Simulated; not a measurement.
**Run report: AlSnSiH$_{6}$, single-point calculation**

The run: single-point calculation of AlSnSiH$_{6}$, multiplicity 2. Method and program: PBE/def2-SVP, UKS, core potentials def2-SVP.

The geometry was optimised with B3LYP/def2-SVP.

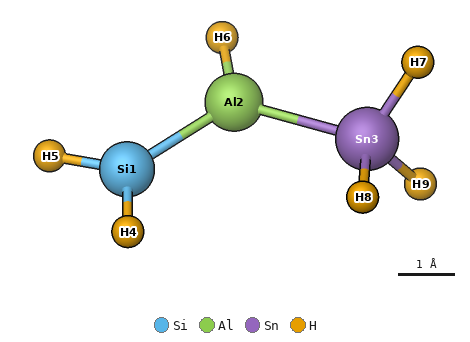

The structure as given in the input (ball-and-stick view, seen at a tilt; atoms are numbered from 1 in the order of the input). Sticks mark near contacts.

### The input
```yaml
crystal:
  periodic: [false, false, false]
  atoms:
    - {symbol: Si, position_ang: [-1.580359, 0.748012, -1.303239]}
    - {symbol: Al, position_ang: [0.718943, 0.419922, -0.774038]}
    - {symbol: Sn, position_ang: [1.399945, -1.172236, 1.260224]}
    - {symbol: H, position_ang: [-2.716973, 0.134052, -0.555789]}
    - {symbol: H, position_ang: [-2.108257, 1.590236, -2.417735]}
    - {symbol: H, position_ang: [1.787450, 1.160516, -1.685181]}
    - {symbol: H, position_ang: [2.615482, -0.469005, 2.264538]}
    - {symbol: H, position_ang: [0.071608, -1.569144, 2.286965]}
    - {symbol: H, position_ang: [2.049961, -2.673554, 0.705955]}
basis:
  gaussian: {orbitals: def2-SVP}
magnetization: {spin_polarized: true, initial_magnetization: 1}
hamiltonian: {xc: {name: PBE}}
```

Launch command:
```bash
dft run in.yaml --threads 1 --pin off --max-ram 3480MiB --events-out events.jsonl --progress --plain --runs-dir runs
```

### The program's output
```
Functional definition: PBE
  name "PBE"
  parameter kappa = 0.804
  parameter beta = 0.06672455060314922
  exchange = pbe_x(kappa = kappa, mu = beta*pi^2/3)
  correlation = pbe_c(beta = beta)
1028 factors; their error is unknown
mean field evaluation 1: about -20387.4485 eV, gradient 1.3e1 eV
mean field evaluation 2: about -20387.8973 eV, gradient 1.0e1 eV
mean field evaluation 4: about -20388.8785 eV, gradient 5.2e-1 eV
mean field evaluation 8: about -20388.8299 eV, gradient 7.6e-2 eV
mean field evaluation 16: about -20388.8299 eV, gradient 5.5e-5 eV
mean field -20388.82992335 eV, -749.2756796377 hartree, gradient 5.5e-5 eV, S^2 0.754155; 0 other end points of the search recorded, 0 dependent functions left out
reference -20388.82997121 eV, -749.2756813968 hartree; 28, 27 occupied and 64, 65 virtual orbitals, 1028 factors
Total energy: -20388.82997121 eV, -749.2756813968 hartree
```

### Key numbers

- outcome: converged
- total energy: −749.275681 hartree
- basis functions: 92
- ⟨S²⟩: 0.754
- SCF solution under orbital rotations: stable
- hardware: 1 thread of Arm Neoverse V1, 24 GiB of memory available, shared host
- wall time: 4.8 s
- peak memory: 0.15 GiB
